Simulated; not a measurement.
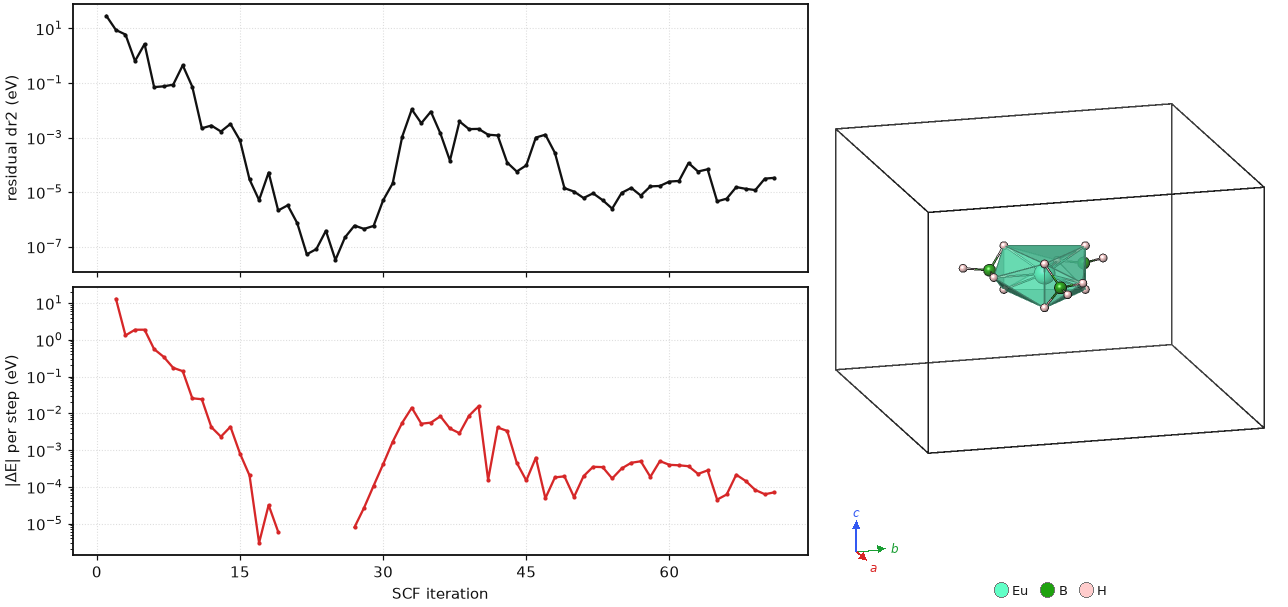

Beside the plot: the structure.

The plot shows the SCF iterations of a calculation: density residual dr2, step-to-step change of the Harris–Foulkes energy. Energy differences below 3 × 10⁻⁶ eV aren't drawn.

The run: B₃EuH₁₂ (16 atoms in the cell), by DFT PBE+U, spin-orbit coupling, plane waves, PAW, molecule in a box; cutoff 420 eV, 1×1×1 k-mesh, Gaussian smearing of 0.01 eV, U = 5 eV on Eu f.

Was self-consistency reached?

It did not finish: the time limit cut it off after 71 iterations. The residual wanders between about 5 × 10⁻⁶ and 1.2 × 10⁻⁴ over the last 15 steps, with no lasting fall. The program keeps the magnetisation out of the quasi-Newton mixer until iteration 7 and then restarts the mixer with it.

What is the residual at the start and at the end?

It starts near 30 and ends near 3 × 10⁻⁵ eV.

The run behind this (16 atoms in its input) was stopped at its time limit after 9 min of wall time on 4 threads of Arm Neoverse V2, with a peak memory of 4.2 GiB. The host was shared, and the program was a development build.
